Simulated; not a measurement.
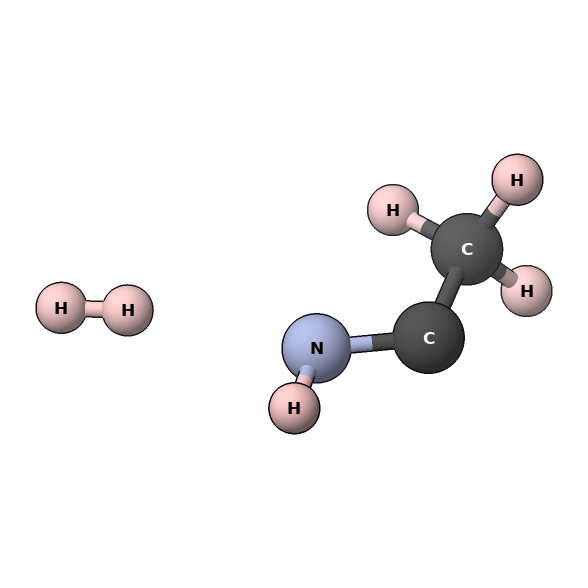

Source: calculation with the program.

Rendered structure (ball-and-stick style). Every bond is drawn as one stick, whatever its order.

Charge −1, singlet.

Identify the structure.

It has 9 atoms: 2 carbon, 6 hydrogen and 1 nitrogen (C2H6N(-)). Judged by distances it falls into 2 fragments: C2H4N, H2. This geometry has Cs symmetry. Coordination: 1 C tetrahedral; 1 C bent; 1 N bent.

Cost: the PBE0-D4/def2-TZVPD run behind this (9 atoms in its input) needed 18 s (wall time) on 2 threads of Arm Neoverse V2. The host was shared with other jobs. The program was a development build.
